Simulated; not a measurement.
Sn3GeO (5 atoms in the cell), run with an electronic-structure code.

```
crystal:
  lattice:
    - [4.8557619332, 0.0, 0.0]
    - [0.0, 4.8557619332, 0.0]
    - [0.0, 0.0, 4.8557619332]
  atoms:
    - { symbol: Sn, position: [0.0, 0.5, 0.5] }
    - { symbol: Sn, position: [0.5, 0.0, 0.5] }
    - { symbol: Sn, position: [0.5, 0.5, 0.0] }
    - { symbol: Ge, position: [0.0, 0.0, 0.0] }
    - { symbol: O, position: [0.5, 0.5, 0.5] }
basis:
  ecutwfc: 420
kpoints:
  mp_grid: { grid: [8, 7, 9] }
hamiltonian:
  xc: pbe
scf:
  occupations: { method: gaussian, width: 0.1 }
  max_iter: 75
output:
  forces: true
  eigenvalues: true
  stress: true
```

Launched with:
```bash
dft run input.yaml --threads 1 --pin off --max-ram 2560MiB --backend cpu --events-out ev --progress --plain --runs-dir out
```

Q: What does the convergence history look like?

A: The run converged; it took 8 iterations. The residual falls at every step. The input holds an odd setting (a mesh that breaks the symmetry). The SCF closed; whether the result suffers isn't judged here.

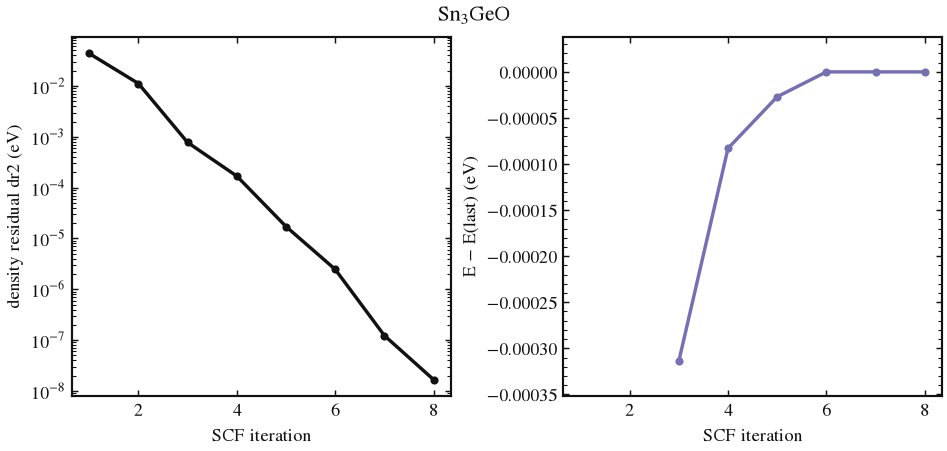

SCF iterations of a calculation: density residual dr2, Harris–Foulkes energy less its last value. The starting density is a sum of atomic densities corrected by a trained network. The first two energies lie far off the scale and aren't drawn.

Timing: the run behind this (5 atoms in its input) needed 42 s of wall time on one thread of Intel Xeon at 2.5 GHz (Skylake/Cascade Lake), with a peak memory of 0.6 GiB. The host was shared, so the time is rough. The program was a development build.
